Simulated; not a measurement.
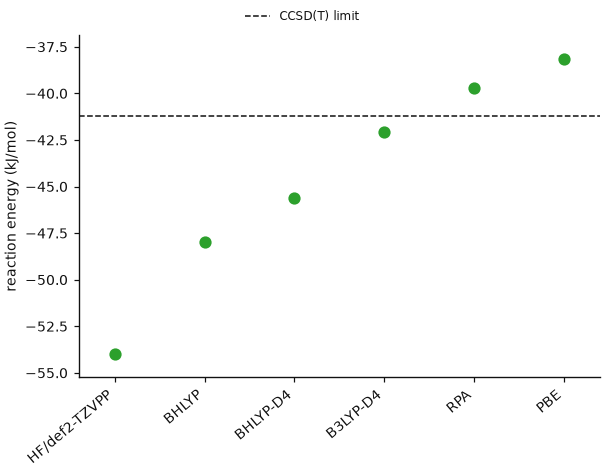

Electronic reaction energy of C₂H₇AlSe (C[CH2][AlH][SeH]) + HBr (Br) → C₂H₆AlBr (C[CH2][AlH][Br]) + H₂Se ([SeH2]) (SMILES in brackets) at several levels (functionals in def2-TZVPP unless a basis is named), isolated molecules at PBE0-D4 triple-zeta geometries, minima by their frequencies, no zero-point or thermal terms. The line is frozen-core CCSD(T) at the basis limit (MP2 extrapolated from triple and quadruple zeta, plus CCSD(T) less MP2 in a smaller set). RPA holds a correlation term that converges slowly with the basis, so part of the distance to the limit is basis error. No dispersion term is added to BHLYP and PBE.

**What do zero-point energy and temperature add?**

Zero-point change 0.3 kJ/mol; at 298.15 K and 1 bar the CCSD(T) limit plus thermal terms gives an enthalpy of reaction of −41.1 and a free energy of −45.9 kJ/mol (harmonic PBE0-D4 modes, ideal gas).

**Give the values.**

```csv
level,kJ/mol,less CCSD(T) limit
HF/def2-TZVPP,−54.0,−12.8
BHLYP,−48.0,−6.8
BHLYP-D4,−45.6,−4.4
B3LYP-D4,−42.1,−0.8
RPA,−39.7,1.5
PBE,−38.2,3.1
CCSD(T) limit,−41.2,0.0
```

Note: no scalar relativity up to krypton; outer-core shells are correlated without core-valence functions, which makes the correlated values less sure; one conformer of each flexible molecule.
